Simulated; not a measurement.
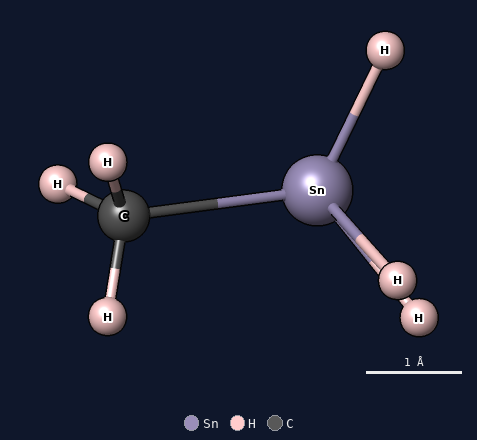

Figure 1. The structure as given in the input (ball-and-stick view, seen at a tilt). Sticks mark near contacts. Bond lengths as drawn: C–H 1.09 Å, C–Sn 2.17 Å and H–Sn 1.71 to 1.91 Å.

# Run report: CH6Sn, molecular dynamics (part 1 of 3)

System: CH6Sn.
Method: RHF/def2-SVP.

It belongs to a series of runs on one base structure; here: dynamics from the highest image of the converged band.

**The input**
```yaml
crystal:
  periodic: [false, false, false]
  atoms:
    - { symbol: Sn, position_ang: [0.149734, 0.141915, -0.468238] }
    - { symbol: H, position_ang: [0.931589, -0.278188, 1.225795] }
    - { symbol: H, position_ang: [1.713937, 0.012265, 0.26565] }
    - { symbol: H, position_ang: [-0.757892, 1.420138, 0.206687] }
    - { symbol: C, position_ang: [-0.958646, -1.713973, -0.687609] }
    - { symbol: H, position_ang: [-1.764031, -1.767772, 0.041489] }
    - { symbol: H, position_ang: [-1.372343, -1.768622, -1.693171] }
    - { symbol: H, position_ang: [-0.277747, -2.551261, -0.541003] }
basis:
  gaussian: { orbitals: def2-SVP }
hamiltonian:
  xc: hf
md:
  timestep: 0.5
  n_steps: 200
  ensemble: nve
  temperature: 100.0
  initial_velocities: maxwell_boltzmann
  seed: 4612
```

Launched with:
```bash
dft run input.yaml --threads 1 --pin off --max-ram 2048MiB --backend cpu --events-out ev --progress --plain --runs-dir out
```

**What the program printed**
```
Engine: dft, aarch64-unknown-linux-gnu
Functional definition: HF
  exchange = exact_x
  correlation = 0
863 factors; integrals over basis functions are off by at most 3.3e-4 eV
mean field evaluation 1: about -6924.7519 eV, gradient 2.1e1 eV
mean field evaluation 2: about -6924.8165 eV, gradient 2.1e1 eV
mean field evaluation 4: about -6926.2231 eV, gradient 2.0e0 eV
mean field evaluation 8: about -6926.2482 eV, gradient 1.3e-1 eV
mean field -6926.24841830 eV, -254.5349345928 hartree, gradient 1.6e-5 eV, S^2 0.000000; 0 other end points of the search recorded, 0 dependent functions left out
the calculation of the forces begins
reference -6926.24841830 eV, -254.5349345928 hartree; 17, 17 occupied and 53, 53 virtual orbitals, 863 factors
md step     0: t =     0.00 fs  T =   100.0 K  F+E_penalty+E_count = -6926.24841830 eV  E_kin = 0.077556 eV  conserved = -6926.17086230 eV  (35 SCF iters)
these checks for a lower state are left out or cut short: starts, cluster_reference, orbital_swaps, neighbouring_geometries, increment
863 factors; integrals over basis functions are off by at most 3.2e-4 eV
mean field evaluation 16: about -6926.2466 eV, gradient 5.2e-4 eV
mean field -6926.24661670 eV, -254.5348683850 hartree, gradient 3.2e-5 eV, S^2 0.000000; 0 other end points of the search recorded, 0 dependent functions left out
the calculation of the forces begins
reference -6926.24661670 eV, -254.5348683850 hartree; 17, 17 occupied and 53, 53 virtual orbitals, 863 factors
md step     1: t =     0.50 fs  T =    97.7 K  F+E_penalty+E_count = -6926.24661670 eV  E_kin = 0.075775 eV  conserved = -6926.17084137 eV  (32 SCF iters)
[... from here on the SCF iterations and repeated set-up lines of each step are left out, up to the last step ...]
md step     2: t =     1.00 fs  T =    91.2 K  F+E_penalty+E_count = -6926.24148184 eV  E_kin = 0.070705 eV  conserved = -6926.17077636 eV  (32 SCF iters)
md step     3: t =     1.50 fs  T =    81.7 K  F+E_penalty+E_count = -6926.23404655 eV  E_kin = 0.063362 eV  conserved = -6926.17068462 eV  (32 SCF iters)
md step     4: t =     2.00 fs  T =    71.1 K  F+E_penalty+E_count = -6926.22575959 eV  E_kin = 0.055168 eV  conserved = -6926.17059147 eV  (25 SCF iters)
md step     5: t =     2.50 fs  T =    61.3 K  F+E_penalty+E_count = -6926.21808870 eV  E_kin = 0.047567 eV  conserved = -6926.17052160 eV  (25 SCF iters)
md step     6: t =     3.00 fs  T =    53.7 K  F+E_penalty+E_count = -6926.21213805 eV  E_kin = 0.041648 eV  conserved = -6926.17048957 eV  (25 SCF iters)
md step     7: t =     3.50 fs  T =    48.9 K  F+E_penalty+E_count = -6926.20842115 eV  E_kin = 0.037926 eV  conserved = -6926.17049543 eV  (26 SCF iters)
md step     8: t =     4.00 fs  T =    46.8 K  F+E_penalty+E_count = -6926.20685752 eV  E_kin = 0.036331 eV  conserved = -6926.17052674 eV  (25 SCF iters)
md step     9: t =     4.50 fs  T =    46.9 K  F+E_penalty+E_count = -6926.20696121 eV  E_kin = 0.036395 eV  conserved = -6926.17056618 eV  (25 SCF iters)
md step    10: t =     5.00 fs  T =    48.4 K  F+E_penalty+E_count = -6926.20811086 eV  E_kin = 0.037512 eV  conserved = -6926.17059897 eV  (25 SCF iters)
md step    11: t =     5.50 fs  T =    50.5 K  F+E_penalty+E_count = -6926.20978064 eV  E_kin = 0.039163 eV  conserved = -6926.17061813 eV  (25 SCF iters)
md step    12: t =     6.00 fs  T =    52.9 K  F+E_penalty+E_count = -6926.21165376 eV  E_kin = 0.041029 eV  conserved = -6926.17062498 eV  (26 SCF iters)
md step    13: t =     6.50 fs  T =    55.4 K  F+E_penalty+E_count = -6926.21360625 eV  E_kin = 0.042980 eV  conserved = -6926.17062629 eV  (25 SCF iters)
md step    14: t =     7.00 fs  T =    58.0 K  F+E_penalty+E_count = -6926.21560154 eV  E_kin = 0.044971 eV  conserved = -6926.17063059 eV  (32 SCF iters)
md step    15: t =     7.50 fs  T =    60.5 K  F+E_penalty+E_count = -6926.21755699 eV  E_kin = 0.046913 eV  conserved = -6926.17064449 eV  (32 SCF iters)
md step    16: t =     8.00 fs  T =    62.6 K  F+E_penalty+E_count = -6926.21924118 eV  E_kin = 0.048571 eV  conserved = -6926.17066982 eV  (33 SCF iters)
md step    17: t =     8.50 fs  T =    63.9 K  F+E_penalty+E_count = -6926.22024490 eV  E_kin = 0.049542 eV  conserved = -6926.17070280 eV  (32 SCF iters)
md step    18: t =     9.00 fs  T =    63.6 K  F+E_penalty+E_count = -6926.22004275 eV  E_kin = 0.049308 eV  conserved = -6926.17073433 eV  (32 SCF iters)
md step    19: t =     9.50 fs  T =    61.1 K  F+E_penalty+E_count = -6926.21813854 eV  E_kin = 0.047386 eV  conserved = -6926.17075214 eV  (32 SCF iters)
md step    20: t =    10.00 fs  T =    56.1 K  F+E_penalty+E_count = -6926.21425950 eV  E_kin = 0.043515 eV  conserved = -6926.17074453 eV  (32 SCF iters)
md step    21: t =    10.50 fs  T =    48.8 K  F+E_penalty+E_count = -6926.20853896 eV  E_kin = 0.037834 eV  conserved = -6926.17070496 eV  (25 SCF iters)
md step    22: t =    11.00 fs  T =    39.9 K  F+E_penalty+E_count = -6926.20161351 eV  E_kin = 0.030977 eV  conserved = -6926.17063653 eV  (25 SCF iters)
md step    23: t =    11.50 fs  T =    31.0 K  F+E_penalty+E_count = -6926.19456914 eV  E_kin = 0.024016 eV  conserved = -6926.17055343 eV  (25 SCF iters)
md step    24: t =    12.00 fs  T =    23.5 K  F+E_penalty+E_count = -6926.18871527 eV  E_kin = 0.018237 eV  conserved = -6926.17047798 eV  (35 SCF iters)
md step    25: t =    12.50 fs  T =    19.1 K  F+E_penalty+E_count = -6926.18523529 eV  E_kin = 0.014802 eV  conserved = -6926.17043318 eV  (26 SCF iters)
md step    26: t =    13.00 fs  T =    18.6 K  F+E_penalty+E_count = -6926.18482991 eV  E_kin = 0.014396 eV  conserved = -6926.17043359 eV  (25 SCF iters)
md step    27: t =    13.50 fs  T =    21.9 K  F+E_penalty+E_count = -6926.18749275 eV  E_kin = 0.017014 eV  conserved = -6926.17047904 eV  (25 SCF iters)
md step    28: t =    14.00 fs  T =    28.3 K  F+E_penalty+E_count = -6926.19251294 eV  E_kin = 0.021958 eV  conserved = -6926.17055475 eV  (26 SCF iters)
md step    29: t =    14.50 fs  T =    36.2 K  F+E_penalty+E_count = -6926.19870312 eV  E_kin = 0.028065 eV  conserved = -6926.17063767 eV  (26 SCF iters)
md step    30: t =    15.00 fs  T =    43.9 K  F+E_penalty+E_count = -6926.20475726 eV  E_kin = 0.034052 eV  conserved = -6926.17070547 eV  (25 SCF iters)
md step    31: t =    15.50 fs  T =    50.1 K  F+E_penalty+E_count = -6926.20960086 eV  E_kin = 0.038857 eV  conserved = -6926.17074374 eV  (33 SCF iters)
md step    32: t =    16.00 fs  T =    54.0 K  F+E_penalty+E_count = -6926.21262074 eV  E_kin = 0.041872 eV  conserved = -6926.17074886 eV  (33 SCF iters)
md step    33: t =    16.50 fs  T =    55.4 K  F+E_penalty+E_count = -6926.21372730 eV  E_kin = 0.043001 eV  conserved = -6926.17072654 eV  (32 SCF iters)
md step    34: t =    17.00 fs  T =    54.9 K  F+E_penalty+E_count = -6926.21326891 eV  E_kin = 0.042581 eV  conserved = -6926.17068793 eV  (33 SCF iters)
md step    35: t =    17.50 fs  T =    53.1 K  F+E_penalty+E_count = -6926.21185832 eV  E_kin = 0.041213 eV  conserved = -6926.17064504 eV  (33 SCF iters)
md step    36: t =    18.00 fs  T =    51.0 K  F+E_penalty+E_count = -6926.21018188 eV  E_kin = 0.039575 eV  conserved = -6926.17060721 eV  (32 SCF iters)
md step    37: t =    18.50 fs  T =    49.3 K  F+E_penalty+E_count = -6926.20884955 eV  E_kin = 0.038271 eV  conserved = -6926.17057888 eV  (32 SCF iters)
md step    38: t =    19.00 fs  T =    48.7 K  F+E_penalty+E_count = -6926.20832325 eV  E_kin = 0.037764 eV  conserved = -6926.17055878 eV  (25 SCF iters)
md step    39: t =    19.50 fs  T =    49.5 K  F+E_penalty+E_count = -6926.20893715 eV  E_kin = 0.038397 eV  conserved = -6926.17054036 eV  (25 SCF iters)
md step    40: t =    20.00 fs  T =    52.2 K  F+E_penalty+E_count = -6926.21100129 eV  E_kin = 0.040487 eV  conserved = -6926.17051380 eV  (25 SCF iters)
md step    41: t =    20.50 fs  T =    57.4 K  F+E_penalty+E_count = -6926.21495676 eV  E_kin = 0.044488 eV  conserved = -6926.17046905 eV  (25 SCF iters)
md step    42: t =    21.00 fs  T =    65.9 K  F+E_penalty+E_count = -6926.22153307 eV  E_kin = 0.051134 eV  conserved = -6926.17039938 eV  (25 SCF iters)
md step    43: t =    21.50 fs  T =    79.4 K  F+E_penalty+E_count = -6926.23185240 eV  E_kin = 0.061548 eV  conserved = -6926.17030406 eV  (26 SCF iters)
md step    44: t =    22.00 fs  T =    99.6 K  F+E_penalty+E_count = -6926.24744240 eV  E_kin = 0.077254 eV  conserved = -6926.17018817 eV  (26 SCF iters)
md step    45: t =    22.50 fs  T =   129.1 K  F+E_penalty+E_count = -6926.27016102 eV  E_kin = 0.100101 eV  conserved = -6926.17005993 eV  (32 SCF iters)
md step    46: t =    23.00 fs  T =   170.4 K  F+E_penalty+E_count = -6926.30208031 eV  E_kin = 0.132153 eV  conserved = -6926.16992734 eV  (32 SCF iters)
md step    47: t =    23.50 fs  T =   226.4 K  F+E_penalty+E_count = -6926.34538311 eV  E_kin = 0.175582 eV  conserved = -6926.16980070 eV  (33 SCF iters)
md step    48: t =    24.00 fs  T =   299.8 K  F+E_penalty+E_count = -6926.40223999 eV  E_kin = 0.232531 eV  conserved = -6926.16970917 eV  (31 SCF iters)
md step    49: t =    24.50 fs  T =   392.9 K  F+E_penalty+E_count = -6926.47442649 eV  E_kin = 0.304687 eV  conserved = -6926.16973901 eV  (35 SCF iters)
md step    50: t =    25.00 fs  T =   505.5 K  F+E_penalty+E_count = -6926.56214153 eV  E_kin = 0.392054 eV  conserved = -6926.17008802 eV  (32 SCF iters)
md step    51: t =    25.50 fs  T =   632.1 K  F+E_penalty+E_count = -6926.66130981 eV  E_kin = 0.490223 eV  conserved = -6926.17108665 eV  (32 SCF iters)
md step    52: t =    26.00 fs  T =   755.9 K  F+E_penalty+E_count = -6926.75930377 eV  E_kin = 0.586282 eV  conserved = -6926.17302204 eV  (33 SCF iters)
md step    53: t =    26.50 fs  T =   846.7 K  F+E_penalty+E_count = -6926.83214025 eV  E_kin = 0.656665 eV  conserved = -6926.17547535 eV  (32 SCF iters)
md step    54: t =    27.00 fs  T =   872.6 K  F+E_penalty+E_count = -6926.85303711 eV  E_kin = 0.676760 eV  conserved = -6926.17627756 eV  (32 SCF iters)
md step    55: t =    27.50 fs  T =   841.2 K  F+E_penalty+E_count = -6926.82481150 eV  E_kin = 0.652417 eV  conserved = -6926.17239413 eV  (32 SCF iters)
md step    56: t =    28.00 fs  T =   837.8 K  F+E_penalty+E_count = -6926.81590252 eV  E_kin = 0.649727 eV  conserved = -6926.16617549 eV  (33 SCF iters)
md step    57: t =    28.50 fs  T =   966.7 K  F+E_penalty+E_count = -6926.91640533 eV  E_kin = 0.749722 eV  conserved = -6926.16668297 eV  (33 SCF iters)
md step    58: t =    29.00 fs  T =  1217.3 K  F+E_penalty+E_count = -6927.11793447 eV  E_kin = 0.944123 eV  conserved = -6926.17381103 eV  (33 SCF iters)
md step    59: t =    29.50 fs  T =  1466.9 K  F+E_penalty+E_count = -6927.31599412 eV  E_kin = 1.137695 eV  conserved = -6926.17829924 eV  (33 SCF iters)
md step    60: t =    30.00 fs  T =  1620.6 K  F+E_penalty+E_count = -6927.43447188 eV  E_kin = 1.256858 eV  conserved = -6926.17761420 eV  (33 SCF iters)
md step    61: t =    30.50 fs  T =  1673.3 K  F+E_penalty+E_count = -6927.47244117 eV  E_kin = 1.297707 eV  conserved = -6926.17473377 eV  (33 SCF iters)
md step    62: t =    31.00 fs  T =  1670.8 K  F+E_penalty+E_count = -6927.46779481 eV  E_kin = 1.295806 eV  conserved = -6926.17198910 eV  (34 SCF iters)
md step    63: t =    31.50 fs  T =  1664.6 K  F+E_penalty+E_count = -6927.46110404 eV  E_kin = 1.291001 eV  conserved = -6926.17010310 eV  (33 SCF iters)
md step    64: t =    32.00 fs  T =  1692.4 K  F+E_penalty+E_count = -6927.48168882 eV  E_kin = 1.312566 eV  conserved = -6926.16912293 eV  (33 SCF iters)
md step    65: t =    32.50 fs  T =  1774.2 K  F+E_penalty+E_count = -6927.54504906 eV  E_kin = 1.375987 eV  conserved = -6926.16906236 eV  (34 SCF iters)
md step    66: t =    33.00 fs  T =  1910.6 K  F+E_penalty+E_count = -6927.65192778 eV  E_kin = 1.481805 eV  conserved = -6926.17012260 eV  (33 SCF iters)
md step    67: t =    33.50 fs  T =  2079.4 K  F+E_penalty+E_count = -6927.78536921 eV  E_kin = 1.612732 eV  conserved = -6926.17263716 eV  (33 SCF iters)
md step    68: t =    34.00 fs  T =  2231.1 K  F+E_penalty+E_count = -6927.90696240 eV  E_kin = 1.730386 eV  conserved = -6926.17657599 eV  (33 SCF iters)
md step    69: t =    34.50 fs  T =  2295.8 K  F+E_penalty+E_count = -6927.96074049 eV  E_kin = 1.780555 eV  conserved = -6926.18018574 eV  (30 SCF iters)
md step    70: t =    35.00 fs  T =  2225.4 K  F+E_penalty+E_count = -6927.90459858 eV  E_kin = 1.725912 eV  conserved = -6926.17868608 eV  (31 SCF iters)
md step    71: t =    35.50 fs  T =  2075.3 K  F+E_penalty+E_count = -6927.77895164 eV  E_kin = 1.609553 eV  conserved = -6926.16939832 eV  (36 SCF iters)
md step    72: t =    36.00 fs  T =  2014.1 K  F+E_penalty+E_count = -6927.72565605 eV  E_kin = 1.562041 eV  conserved = -6926.16361468 eV  (32 SCF iters)
md step    73: t =    36.50 fs  T =  2131.8 K  F+E_penalty+E_count = -6927.82451120 eV  E_kin = 1.653301 eV  conserved = -6926.17120985 eV  (33 SCF iters)
md step    74: t =    37.00 fs  T =  2308.2 K  F+E_penalty+E_count = -6927.96958031 eV  E_kin = 1.790135 eV  conserved = -6926.17944509 eV  (33 SCF iters)
md step    75: t =    37.50 fs  T =  2387.0 K  F+E_penalty+E_count = -6928.03086577 eV  E_kin = 1.851267 eV  conserved = -6926.17959838 eV  (33 SCF iters)
md step    76: t =    38.00 fs  T =  2337.5 K  F+E_penalty+E_count = -6927.98845788 eV  E_kin = 1.812881 eV  conserved = -6926.17557685 eV  (33 SCF iters)
md step    77: t =    38.50 fs  T =  2219.7 K  F+E_penalty+E_count = -6927.89317905 eV  E_kin = 1.721512 eV  conserved = -6926.17166696 eV  (33 SCF iters)
md step    78: t =    39.00 fs  T =  2105.9 K  F+E_penalty+E_count = -6927.80241915 eV  E_kin = 1.633217 eV  conserved = -6926.16920221 eV  (34 SCF iters)
md step    79: t =    39.50 fs  T =  2045.7 K  F+E_penalty+E_count = -6927.75473136 eV  E_kin = 1.586581 eV  conserved = -6926.16815049 eV  (33 SCF iters)
md step    80: t =    40.00 fs  T =  2061.4 K  F+E_penalty+E_count = -6927.76708484 eV  E_kin = 1.598762 eV  conserved = -6926.16832275 eV  (34 SCF iters)
md step    81: t =    40.50 fs  T =  2149.2 K  F+E_penalty+E_count = -6927.83658396 eV  E_kin = 1.666816 eV  conserved = -6926.16976821 eV  (32 SCF iters)
md step    82: t =    41.00 fs  T =  2278.6 K  F+E_penalty+E_count = -6927.93990806 eV  E_kin = 1.767192 eV  conserved = -6926.17271591 eV  (32 SCF iters)
md step    83: t =    41.50 fs  T =  2391.3 K  F+E_penalty+E_count = -6928.03154153 eV  E_kin = 1.854572 eV  conserved = -6926.17696923 eV  (32 SCF iters)
md step    84: t =    42.00 fs  T =  2411.8 K  F+E_penalty+E_count = -6928.05086525 eV  E_kin = 1.870501 eV  conserved = -6926.18036425 eV  (32 SCF iters)
md step    85: t =    42.50 fs  T =  2298.0 K  F+E_penalty+E_count = -6927.95998312 eV  E_kin = 1.782266 eV  conserved = -6926.17771753 eV  (31 SCF iters)
md step    86: t =    43.00 fs  T =  2125.5 K  F+E_penalty+E_count = -6927.81606367 eV  E_kin = 1.648454 eV  conserved = -6926.16760961 eV  (32 SCF iters)
md step    87: t =    43.50 fs  T =  2071.5 K  F+E_penalty+E_count = -6927.77006236 eV  E_kin = 1.606554 eV  conserved = -6926.16350801 eV  (33 SCF iters)
md step    88: t =    44.00 fs  T =  2199.2 K  F+E_penalty+E_count = -6927.87821127 eV  E_kin = 1.705631 eV  conserved = -6926.17258075 eV  (32 SCF iters)
md step    89: t =    44.50 fs  T =  2363.2 K  F+E_penalty+E_count = -6928.01283758 eV  E_kin = 1.832815 eV  conserved = -6926.18002268 eV  (32 SCF iters)
md step    90: t =    45.00 fs  T =  2415.4 K  F+E_penalty+E_count = -6928.05247270 eV  E_kin = 1.873262 eV  conserved = -6926.17921073 eV  (32 SCF iters)
```

Run time: the run behind this (8 atoms in its input) needed 3.1 min on one thread of Arm Neoverse V2, with a peak memory of 0.12 GiB. The host was shared, and the program was a development build.
